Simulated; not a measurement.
LiH$_{21}$O$_{11}$: molecular dynamics (part 1 of 3)

LiH$_{21}$O$_{11}$ (disordered cell, 33 atoms in the cell), computed with DFT PBE, scalar-relativistic, plane waves, PAW, no spin polarisation.

It belongs to a series of runs on one base structure; here: dynamics from the start.

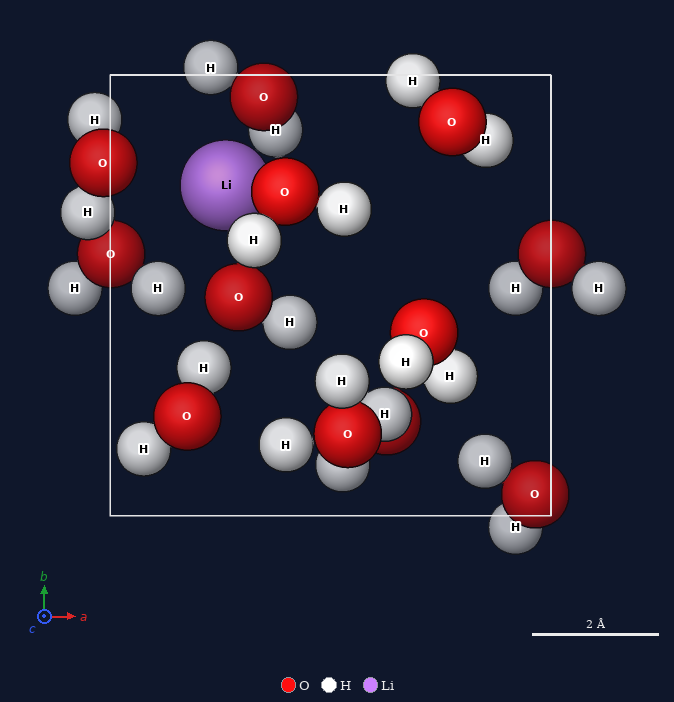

**Figure 1.** The input geometry (spheres-only view of the cell of the calculation, along the c axis).

**Results in brief**

- outcome: finished
- mean temperature over the second half: 216 K
- trajectory: 300 steps, 225 fs
- ensemble: nvt_langevin
- temperature in the input: 250.0 K
- time step: 0.75 fs
- electrons treated: 90
- potential energy (free energy of the electrons) (last step): −6785.4768 eV
- Fermi energy (last step): 0.079 eV
- largest force (length of the vector) (last step): 1.746 eV/Å
- hardware: 1 thread of Intel Xeon (Sapphire Rapids), 16 GiB of memory available, shared host
- wall time: 6.3 min
- peak memory: 0.45 GiB

**Notes**

The k-point mesh may be coarse for a cell of this size, so the results may not be converged. So short a trajectory is not equilibrated. The logged temperature at the start can lie below the typed one, since it is counted over all degrees of freedom.

**Input**
```yaml
crystal:
  lattice:
    - [7.006796, 0.0, 0.0]
    - [0.0, 7.006796, 0.0]
    - [0.0, 0.0, 7.006796]
  atoms:
    - { symbol: O, position: [0.34850284, 0.95046786, 0.19616031] }
    - { symbol: H, position: [0.22797477, 1.01700975, 0.16644371] }
    - { symbol: H, position: [0.37509361, 0.87521387, 0.07679614] }
    - { symbol: O, position: [0.17492334, 0.22525415, 0.54687352] }
    - { symbol: H, position: [0.21265418, 0.3357117, 0.45410334] }
    - { symbol: H, position: [0.07590327, 0.15165657, 0.48304576] }
    - { symbol: O, position: [0.71212389, 0.41558404, 0.91469381] }
    - { symbol: H, position: [0.77181443, 0.3165491, 0.83631825] }
    - { symbol: H, position: [0.67100345, 0.34909467, 1.0324486] }
    - { symbol: O, position: [0.627869, 0.21441203, 0.24303446] }
    - { symbol: H, position: [0.52737426, 0.11554832, 0.21892618] }
    - { symbol: H, position: [0.62231578, 0.23022568, 0.38349627] }
    - { symbol: O, position: [0.39714977, 0.73551644, 0.88249413] }
    - { symbol: H, position: [0.53120611, 0.69569297, 0.87118242] }
    - { symbol: H, position: [0.32698479, 0.62462244, 0.93016305] }
    - { symbol: O, position: [0.9843781, 0.80077534, 0.43647605] }
    - { symbol: H, position: [0.94896744, 0.68807152, 0.35811081] }
    - { symbol: H, position: [0.96496628, 0.89890085, 0.33556881] }
    - { symbol: O, position: [1.00200869, 0.59403716, 0.12244835] }
    - { symbol: H, position: [1.108844, 0.51578253, 0.17810295] }
    - { symbol: H, position: [0.92010277, 0.51623851, 0.03891546] }
    - { symbol: O, position: [0.53874557, 0.18593508, 0.62759761] }
    - { symbol: H, position: [0.5260629, 0.30548454, 0.70261311] }
    - { symbol: H, position: [0.39909648, 0.16103977, 0.59467684] }
    - { symbol: O, position: [-0.03571993, 1.04885877, 0.12962266] }
    - { symbol: H, position: [-0.14982411, 1.12374017, 0.1676521] }
    - { symbol: H, position: [-0.0802681, 0.97406649, 0.01852759] }
    - { symbol: O, position: [0.77633055, 0.89347472, 0.7917529] }
    - { symbol: H, position: [0.85281924, 0.85178718, 0.68155663] }
    - { symbol: H, position: [0.68678917, 0.98710354, 0.73700357] }
    - { symbol: Li, position: [0.26155715, 0.74969571, 0.39053398] }
    - { symbol: O, position: [0.29135085, 0.49586653, 0.33338599] }
    - { symbol: H, position: [0.40768865, 0.4388863, 0.28411104] }
basis:
  ecutwfc: 420.0
kpoints:
  mp_grid: { grid: [1, 1, 1] }
hamiltonian:
  xc: pbe
scf:
  occupations: { method: fermi_dirac, width: 0.05 }
  lower_state_search: "off"
md:
  timestep: 0.75
  n_steps: 300
  ensemble: nvt_langevin
  temperature: 250.0
  initial_velocities: maxwell_boltzmann
  seed: 686761
  friction: 0.02
  masses: [{ species: H, mass: 2.014 }]
```

Launched with:
```bash
dft run input.yaml --threads 1 --pin off --max-ram 3072MiB --backend cpu --events-out ev --progress --plain --runs-dir out
```

**What the program printed**
```
Warning: md: disabling space-group detection — thermal motion breaks the input geometry's symmetry, so no spatial operation reduces the k-mesh or symmetrises the density; time reversal is kept, so that k and −k are solved as one point where they differ and the mesh holds both, and exact exchange and, on two spinor components, a DFT+U term hold to it where the run has them: on two components no moment then forms, and a state that bears one, which a typed moment (crystal.atoms[].spin; refused beside efield: under a hybrid functional) reaches, can lie lower, under hf by electronvolts; crystal.symmetry.detect: false (a key that needs symmetry detection or time reversal refuses this as the deck is read) with time_reversal: false beside it drops time reversal too
Engine: dft, x86_64-unknown-linux-gnu
Pseudopotentials: kind: paw
Pseudopotential: O, paw, valence charge 6, recommended cutoff 420 eV (normal), O.paw
Pseudopotential: H, paw, valence charge 1, recommended cutoff 420 eV (normal), H.paw
Pseudopotential: Li, paw, valence charge 3, recommended cutoff 420 eV (normal), Li.paw
Functional definition: PBE
  parameter kappa = 0.804
  parameter beta = 0.06672455060314922
  exchange = pbe_x(kappa = kappa, mu = beta*pi^2/3)
  correlation = pbe_c(beta = beta)
Crystal: 33 atoms, lattice volume = 344.000 Å³
Basis set: ecut = 420 eV, 6763 PW (Γ), exchange–correlation on 96×96×96 points (8 copies of the dense FFT grid, shifted against one another)
Bands: 78, of which v1, the nominal top of the filled ones, is band 45 counted from 1 (44 counted from 0)
Symmetry: 1 space group operations
k-points: 1
Non-local potential: O, projectors of the file, l = 0: 2, l = 1: 2, l = 2: 1
Non-local potential: H, projectors of the file, l = 0: 2, l = 1: 1
Non-local potential: Li, projectors of the file, l = 0: 3, l = 1: 2, l = 2: 1
PAW form: soft (Blöchl's): semilocal exchange-correlation on the pseudo side does not see the compensation charge
PAW one-centre angular grid: O, 110 points (default); XC on 64 Gauss nodes
PAW one-centre angular grid: H, 110 points (default); XC on 64 Gauss nodes
PAW one-centre angular grid: Li, 110 points (default); XC on 64 Gauss nodes
Initial density: superposition of atomic densities (neutral atoms: chi_scale 0, normalization atom), corrected by the library's trained network
Initial wavefunctions: pseudopotential atomic-orbital guess
Functional: x = pbe(κ = 0.804, μ = 0.2195149727645171), c = pbe(β = 0.06672455060314922)
SCF iter   1: F=—  HF=-6786.083329 eV  |F-HF|=—  |Δ(HF+E_count)|=         —  Δρ=2.98e-3  dr2=3.02e-2  ethr=1.77e-3  ⟨swp⟩=6.0  Hψ=353  notcnv=0  defer=12
preconditioner: auto → Resta (q_TF=auto, 2.182 Å⁻¹)  ε∞=2.1  [insulator: Δε(μ)=4.001 eV  Ē_g=17.559 eV  σ=0.050 eV  W_gap=1.00  n_scr=56 (ndim 8)  ℏωp=18.8 eV  f_vac=0.302  D(μ)=0.00/eV (n_scr^D=0)  ε∞_Penn≈2.1]
SCF iter   2: F=—  HF=-6786.068018 eV  |F-HF|=—  |Δ(HF+E_count)|=   1.53e-2  Δρ=1.42e-3  dr2=5.48e-3  ethr=3.35e-5  ⟨swp⟩=2.0  Hψ=119  notcnv=0  defer=26
SCF iter   3: F=—  HF=-6786.064281 eV  |F-HF|=—  |Δ(HF+E_count)|=   3.74e-3  Δρ=5.64e-4  dr2=1.53e-3  ethr=6.09e-6  ⟨swp⟩=2.0  Hψ=92  notcnv=0  defer=26
SCF iter   4: F=—  HF=-6786.063820 eV  |F-HF|=—  |Δ(HF+E_count)|=   4.61e-4  Δρ=1.83e-4  dr2=1.20e-4  ethr=1.69e-6  ⟨swp⟩=3.0  Hψ=91  notcnv=0  defer=26
SCF iter   5: F=—  HF=-6786.063828 eV  |F-HF|=—  |Δ(HF+E_count)|=   8.69e-6  Δρ=1.01e-4  dr2=2.76e-5  ethr=1.33e-7  ⟨swp⟩=3.0  Hψ=90  notcnv=0  defer=26
SCF iter   6: F=—  HF=-6786.063720 eV  |F-HF|=—  |Δ(HF+E_count)|=   1.08e-4  Δρ=2.83e-5  dr2=2.05e-6  ethr=3.07e-8  ⟨swp⟩=3.0  Hψ=90  notcnv=0  defer=26
SCF iter   7: F=—  HF=-6786.063720 eV  |F-HF|=—  |Δ(HF+E_count)|=   3.03e-7  Δρ=9.29e-6  dr2=2.25e-7  ethr=2.27e-9  ⟨swp⟩=2.0  Hψ=88  notcnv=0  defer=26
SCF iter   8: F=-6786.063720 eV  HF=-6786.063720 eV  |F-HF|=1.12e-8  |Δ(HF+E_count)|=   2.10e-8  Δρ=3.30e-6  dr2=3.01e-8  ethr=3.67e-11  ⟨swp⟩=5.0  Hψ=239  notcnv=0
SCF 1 converged in 8 iterations: F = -6786.063720 eV  dr2 = 3.01e-8
  greatest PAW one-centre occupation: 1.000 electrons in one spin orbital (limit 2), on the Li atom at site 30 (counted from 0), in its partial waves of l = 0
md step     0: t =     0.00 fs  T =   242.4 K  F+E_penalty+E_count = -6786.06372000 eV  E_kin = 1.034080 eV  (8 SCF iters)
Initial density: handed on by an earlier stage of this run
Initial wavefunctions: those handed on with the density
iter 1 solved again at ethr=1.63e-5 eV; its pass at ethr=3.10e-3 eV (dr2=1.47e-2 eV) is discarded
SCF iter   1: F=—  HF=-6786.032317 eV  |F-HF|=—  |Δ(HF+E_count)|=         —  Δρ=2.82e-3  dr2=1.39e-2  ethr=1.63e-5  ⟨swp⟩=4.0  Hψ=384  notcnv=0
preconditioner: auto → Resta (q_TF=auto, 2.182 Å⁻¹)  ε∞=2.1  [insulator: Δε(μ)=3.865 eV  Ē_g=17.551 eV  σ=0.050 eV  W_gap=1.00  n_scr=56 (ndim 8)  ℏωp=18.8 eV  f_vac=0.307  D(μ)=0.00/eV (n_scr^D=0)  ε∞_Penn≈2.1]
SCF iter   2: F=—  HF=-6786.029774 eV  |F-HF|=—  |Δ(HF+E_count)|=   2.54e-3  Δρ=1.25e-3  dr2=2.01e-3  ethr=1.55e-5  ⟨swp⟩=2.0  Hψ=114  notcnv=0
SCF iter   3: F=—  HF=-6786.029708 eV  |F-HF|=—  |Δ(HF+E_count)|=   6.60e-5  Δρ=5.47e-4  dr2=4.10e-4  ethr=2.23e-6  ⟨swp⟩=2.0  Hψ=106  notcnv=0
SCF iter   4: F=—  HF=-6786.029770 eV  |F-HF|=—  |Δ(HF+E_count)|=   6.18e-5  Δρ=9.50e-5  dr2=2.61e-5  ethr=4.55e-7  ⟨swp⟩=2.0  Hψ=110  notcnv=0
SCF iter   5: F=—  HF=-6786.029668 eV  |F-HF|=—  |Δ(HF+E_count)|=   1.02e-4  Δρ=6.37e-5  dr2=1.13e-5  ethr=2.90e-8  ⟨swp⟩=3.0  Hψ=114  notcnv=0
SCF iter   6: F=—  HF=-6786.029666 eV  |F-HF|=—  |Δ(HF+E_count)|=   1.76e-6  Δρ=1.28e-5  dr2=4.63e-7  ethr=1.26e-8  ⟨swp⟩=2.0  Hψ=112  notcnv=0
SCF iter   7: F=—  HF=-6786.029666 eV  |F-HF|=—  |Δ(HF+E_count)|=   1.99e-7  Δρ=8.33e-6  dr2=1.78e-7  ethr=5.14e-10  ⟨swp⟩=2.0  Hψ=113  notcnv=0
SCF iter   8: F=-6786.029666 eV  HF=-6786.029666 eV  |F-HF|=1.12e-9  |Δ(HF+E_count)|=   2.94e-8  Δρ=1.26e-6  dr2=4.32e-9  ethr=3.67e-11  ⟨swp⟩=3.0  Hψ=262  notcnv=0
SCF 2 converged in 8 iterations: F = -6786.029666 eV  dr2 = 4.32e-9
md step     1: t =     0.75 fs  T =   228.8 K  F+E_penalty+E_count = -6786.02966622 eV  E_kin = 0.976147 eV  (8 SCF iters)
[... from here on the SCF iterations and repeated set-up lines of each step are left out, up to the last step ...]
md step     2: t =     1.50 fs  T =   205.8 K  F+E_penalty+E_count = -6785.92819228 eV  E_kin = 0.877903 eV  (8 SCF iters)
md step     3: t =     2.25 fs  T =   185.1 K  F+E_penalty+E_count = -6785.79522413 eV  E_kin = 0.789470 eV  (8 SCF iters)
md step     4: t =     3.00 fs  T =   164.3 K  F+E_penalty+E_count = -6785.68493123 eV  E_kin = 0.700674 eV  (8 SCF iters)
md step     5: t =     3.75 fs  T =   150.4 K  F+E_penalty+E_count = -6785.64703580 eV  E_kin = 0.641363 eV  (6 SCF iters)
md step     6: t =     4.50 fs  T =   172.8 K  F+E_penalty+E_count = -6785.67607654 eV  E_kin = 0.737032 eV  (6 SCF iters)
md step     7: t =     5.25 fs  T =   194.1 K  F+E_penalty+E_count = -6785.73369201 eV  E_kin = 0.827937 eV  (6 SCF iters)
md step     8: t =     6.00 fs  T =   201.1 K  F+E_penalty+E_count = -6785.77157471 eV  E_kin = 0.857988 eV  (7 SCF iters)
md step     9: t =     6.75 fs  T =   198.6 K  F+E_penalty+E_count = -6785.75893372 eV  E_kin = 0.847333 eV  (6 SCF iters)
md step    10: t =     7.50 fs  T =   188.6 K  F+E_penalty+E_count = -6785.70521276 eV  E_kin = 0.804582 eV  (8 SCF iters)
md step    11: t =     8.25 fs  T =   187.4 K  F+E_penalty+E_count = -6785.63540324 eV  E_kin = 0.799367 eV  (6 SCF iters)
md step    12: t =     9.00 fs  T =   166.0 K  F+E_penalty+E_count = -6785.57155810 eV  E_kin = 0.708245 eV  (6 SCF iters)
md step    13: t =     9.75 fs  T =   163.9 K  F+E_penalty+E_count = -6785.52900000 eV  E_kin = 0.699167 eV  (6 SCF iters)
md step    14: t =    10.50 fs  T =   162.9 K  F+E_penalty+E_count = -6785.50896749 eV  E_kin = 0.695022 eV  (6 SCF iters)
md step    15: t =    11.25 fs  T =   167.8 K  F+E_penalty+E_count = -6785.50707647 eV  E_kin = 0.715680 eV  (6 SCF iters)
md step    16: t =    12.00 fs  T =   173.3 K  F+E_penalty+E_count = -6785.50835861 eV  E_kin = 0.739095 eV  (6 SCF iters)
md step    17: t =    12.75 fs  T =   174.7 K  F+E_penalty+E_count = -6785.50255681 eV  E_kin = 0.745174 eV  (6 SCF iters)
md step    18: t =    13.50 fs  T =   182.5 K  F+E_penalty+E_count = -6785.49780597 eV  E_kin = 0.778586 eV  (6 SCF iters)
md step    19: t =    14.25 fs  T =   184.8 K  F+E_penalty+E_count = -6785.49693100 eV  E_kin = 0.788378 eV  (6 SCF iters)
md step    20: t =    15.00 fs  T =   187.9 K  F+E_penalty+E_count = -6785.50958955 eV  E_kin = 0.801544 eV  (8 SCF iters)
md step    21: t =    15.75 fs  T =   190.9 K  F+E_penalty+E_count = -6785.53278313 eV  E_kin = 0.814481 eV  (6 SCF iters)
md step    22: t =    16.50 fs  T =   196.0 K  F+E_penalty+E_count = -6785.54370413 eV  E_kin = 0.835899 eV  (6 SCF iters)
md step    23: t =    17.25 fs  T =   194.4 K  F+E_penalty+E_count = -6785.53365600 eV  E_kin = 0.829432 eV  (6 SCF iters)
md step    24: t =    18.00 fs  T =   182.6 K  F+E_penalty+E_count = -6785.50752409 eV  E_kin = 0.779026 eV  (6 SCF iters)
md step    25: t =    18.75 fs  T =   180.9 K  F+E_penalty+E_count = -6785.47242104 eV  E_kin = 0.771551 eV  (6 SCF iters)
md step    26: t =    19.50 fs  T =   177.7 K  F+E_penalty+E_count = -6785.43324411 eV  E_kin = 0.757956 eV  (6 SCF iters)
md step    27: t =    20.25 fs  T =   178.5 K  F+E_penalty+E_count = -6785.40253316 eV  E_kin = 0.761196 eV  (6 SCF iters)
md step    28: t =    21.00 fs  T =   180.9 K  F+E_penalty+E_count = -6785.39231353 eV  E_kin = 0.771822 eV  (6 SCF iters)
md step    29: t =    21.75 fs  T =   178.2 K  F+E_penalty+E_count = -6785.39977196 eV  E_kin = 0.759931 eV  (7 SCF iters)
md step    30: t =    22.50 fs  T =   181.8 K  F+E_penalty+E_count = -6785.41502176 eV  E_kin = 0.775678 eV  (7 SCF iters)
md step    31: t =    23.25 fs  T =   186.6 K  F+E_penalty+E_count = -6785.42219337 eV  E_kin = 0.795813 eV  (6 SCF iters)
md step    32: t =    24.00 fs  T =   169.5 K  F+E_penalty+E_count = -6785.41516486 eV  E_kin = 0.723184 eV  (6 SCF iters)
md step    33: t =    24.75 fs  T =   171.4 K  F+E_penalty+E_count = -6785.40009393 eV  E_kin = 0.731037 eV  (6 SCF iters)
md step    34: t =    25.50 fs  T =   170.3 K  F+E_penalty+E_count = -6785.38064560 eV  E_kin = 0.726517 eV  (6 SCF iters)
md step    35: t =    26.25 fs  T =   170.1 K  F+E_penalty+E_count = -6785.36217036 eV  E_kin = 0.725736 eV  (6 SCF iters)
md step    36: t =    27.00 fs  T =   162.2 K  F+E_penalty+E_count = -6785.35559844 eV  E_kin = 0.691710 eV  (6 SCF iters)
md step    37: t =    27.75 fs  T =   166.7 K  F+E_penalty+E_count = -6785.36063829 eV  E_kin = 0.711277 eV  (6 SCF iters)
md step    38: t =    28.50 fs  T =   166.1 K  F+E_penalty+E_count = -6785.36765188 eV  E_kin = 0.708368 eV  (6 SCF iters)
md step    39: t =    29.25 fs  T =   184.3 K  F+E_penalty+E_count = -6785.36866383 eV  E_kin = 0.785934 eV  (6 SCF iters)
md step    40: t =    30.00 fs  T =   182.8 K  F+E_penalty+E_count = -6785.36699334 eV  E_kin = 0.779674 eV  (8 SCF iters)
md step    41: t =    30.75 fs  T =   177.0 K  F+E_penalty+E_count = -6785.36599756 eV  E_kin = 0.754864 eV  (6 SCF iters)
md step    42: t =    31.50 fs  T =   179.1 K  F+E_penalty+E_count = -6785.36812959 eV  E_kin = 0.763804 eV  (6 SCF iters)
md step    43: t =    32.25 fs  T =   176.1 K  F+E_penalty+E_count = -6785.37796553 eV  E_kin = 0.750968 eV  (6 SCF iters)
md step    44: t =    33.00 fs  T =   180.2 K  F+E_penalty+E_count = -6785.38632053 eV  E_kin = 0.768646 eV  (6 SCF iters)
md step    45: t =    33.75 fs  T =   178.3 K  F+E_penalty+E_count = -6785.38383871 eV  E_kin = 0.760342 eV  (6 SCF iters)
md step    46: t =    34.50 fs  T =   176.7 K  F+E_penalty+E_count = -6785.36514654 eV  E_kin = 0.753863 eV  (6 SCF iters)
md step    47: t =    35.25 fs  T =   171.5 K  F+E_penalty+E_count = -6785.32778898 eV  E_kin = 0.731440 eV  (6 SCF iters)
md step    48: t =    36.00 fs  T =   155.5 K  F+E_penalty+E_count = -6785.27396137 eV  E_kin = 0.663341 eV  (6 SCF iters)
md step    49: t =    36.75 fs  T =   141.8 K  F+E_penalty+E_count = -6785.21795180 eV  E_kin = 0.604908 eV  (6 SCF iters)
md step    50: t =    37.50 fs  T =   137.9 K  F+E_penalty+E_count = -6785.19278685 eV  E_kin = 0.588053 eV  (8 SCF iters)
md step    51: t =    38.25 fs  T =   140.8 K  F+E_penalty+E_count = -6785.22353670 eV  E_kin = 0.600720 eV  (6 SCF iters)
md step    52: t =    39.00 fs  T =   159.7 K  F+E_penalty+E_count = -6785.30582649 eV  E_kin = 0.681101 eV  (6 SCF iters)
md step    53: t =    39.75 fs  T =   185.1 K  F+E_penalty+E_count = -6785.40534689 eV  E_kin = 0.789728 eV  (6 SCF iters)
md step    54: t =    40.50 fs  T =   210.7 K  F+E_penalty+E_count = -6785.47661031 eV  E_kin = 0.898745 eV  (6 SCF iters)
md step    55: t =    41.25 fs  T =   215.3 K  F+E_penalty+E_count = -6785.49370654 eV  E_kin = 0.918253 eV  (6 SCF iters)
md step    56: t =    42.00 fs  T =   202.1 K  F+E_penalty+E_count = -6785.45944224 eV  E_kin = 0.861884 eV  (6 SCF iters)
md step    57: t =    42.75 fs  T =   183.4 K  F+E_penalty+E_count = -6785.39624797 eV  E_kin = 0.782134 eV  (6 SCF iters)
md step    58: t =    43.50 fs  T =   159.3 K  F+E_penalty+E_count = -6785.34048720 eV  E_kin = 0.679699 eV  (6 SCF iters)
md step    59: t =    44.25 fs  T =   162.1 K  F+E_penalty+E_count = -6785.32446167 eV  E_kin = 0.691534 eV  (6 SCF iters)
md step    60: t =    45.00 fs  T =   168.3 K  F+E_penalty+E_count = -6785.34907746 eV  E_kin = 0.717702 eV  (8 SCF iters)
md step    61: t =    45.75 fs  T =   170.3 K  F+E_penalty+E_count = -6785.39051056 eV  E_kin = 0.726352 eV  (6 SCF iters)
md step    62: t =    46.50 fs  T =   182.3 K  F+E_penalty+E_count = -6785.42493752 eV  E_kin = 0.777651 eV  (6 SCF iters)
md step    63: t =    47.25 fs  T =   191.7 K  F+E_penalty+E_count = -6785.44061858 eV  E_kin = 0.817539 eV  (6 SCF iters)
md step    64: t =    48.00 fs  T =   179.4 K  F+E_penalty+E_count = -6785.42829552 eV  E_kin = 0.765150 eV  (6 SCF iters)
md step    65: t =    48.75 fs  T =   178.4 K  F+E_penalty+E_count = -6785.38525585 eV  E_kin = 0.760918 eV  (6 SCF iters)
md step    66: t =    49.50 fs  T =   167.6 K  F+E_penalty+E_count = -6785.31736892 eV  E_kin = 0.715001 eV  (6 SCF iters)
md step    67: t =    50.25 fs  T =   155.9 K  F+E_penalty+E_count = -6785.25487163 eV  E_kin = 0.664861 eV  (6 SCF iters)
md step    68: t =    51.00 fs  T =   143.1 K  F+E_penalty+E_count = -6785.23066332 eV  E_kin = 0.610593 eV  (6 SCF iters)
md step    69: t =    51.75 fs  T =   153.0 K  F+E_penalty+E_count = -6785.25856189 eV  E_kin = 0.652752 eV  (6 SCF iters)
md step    70: t =    52.50 fs  T =   175.4 K  F+E_penalty+E_count = -6785.32491519 eV  E_kin = 0.748107 eV  (8 SCF iters)
md step    71: t =    53.25 fs  T =   200.7 K  F+E_penalty+E_count = -6785.39995871 eV  E_kin = 0.856021 eV  (6 SCF iters)
md step    72: t =    54.00 fs  T =   210.4 K  F+E_penalty+E_count = -6785.44877549 eV  E_kin = 0.897492 eV  (6 SCF iters)
md step    73: t =    54.75 fs  T =   207.1 K  F+E_penalty+E_count = -6785.45029157 eV  E_kin = 0.883538 eV  (6 SCF iters)
md step    74: t =    55.50 fs  T =   196.0 K  F+E_penalty+E_count = -6785.41236387 eV  E_kin = 0.836020 eV  (6 SCF iters)
md step    75: t =    56.25 fs  T =   176.8 K  F+E_penalty+E_count = -6785.36495379 eV  E_kin = 0.754328 eV  (6 SCF iters)
md step    76: t =    57.00 fs  T =   171.3 K  F+E_penalty+E_count = -6785.33033087 eV  E_kin = 0.730628 eV  (6 SCF iters)
md step    77: t =    57.75 fs  T =   177.0 K  F+E_penalty+E_count = -6785.31843501 eV  E_kin = 0.754947 eV  (6 SCF iters)
automatic band count: iteration 1 solves 52 bands in place of 78: the levels show a gap, and the empty bands left out lie too high to hold charge; the band table lists the bands solved (type scf.n_extra_bands for more)
preconditioner: auto → Resta (q_TF=auto, 2.182 Å⁻¹)  ε∞=2.7  [insulator: Δε(μ)=
[...]
md step   300: t =   225.00 fs  T =   233.3 K  F+E_penalty+E_count = -6785.47682059 eV  E_kin = 0.995306 eV  (8 SCF iters)
```
